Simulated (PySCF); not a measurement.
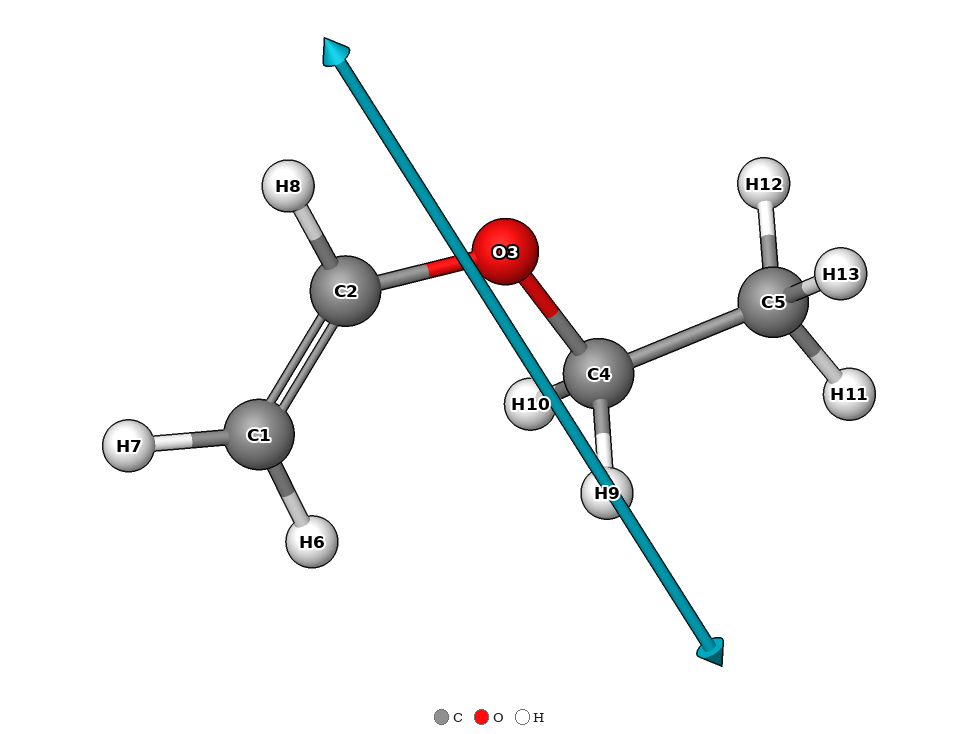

The double arrow shows the direction of the transition dipole to excited singlet state 5 (its length means nothing). The geometry was computed by an optimisation with PBE0-D3(BJ)/def2-SVP. No frequency run is at hand to confirm it as a minimum. Level of theory: TDDFT CAM-B3LYP/def2-SVPD, vertical, gas phase, core orbitals frozen in the response (PySCF 2.14.0).

Question: How is the transition polarised?

Answer: Nearly parallel to the O3–C4 bond.

Question: Give its energy, strength and character.

Answer: 8.15 eV (152 nm), oscillator strength 0.016, mainly HOMO → LUMO+5 (weight 0.95); transition dipole 0.73 D.

The TDDFT CAM-B3LYP/def2-SVPD run behind this (13 atoms in its input) took 30 s of wall time on one thread (processor not recorded).
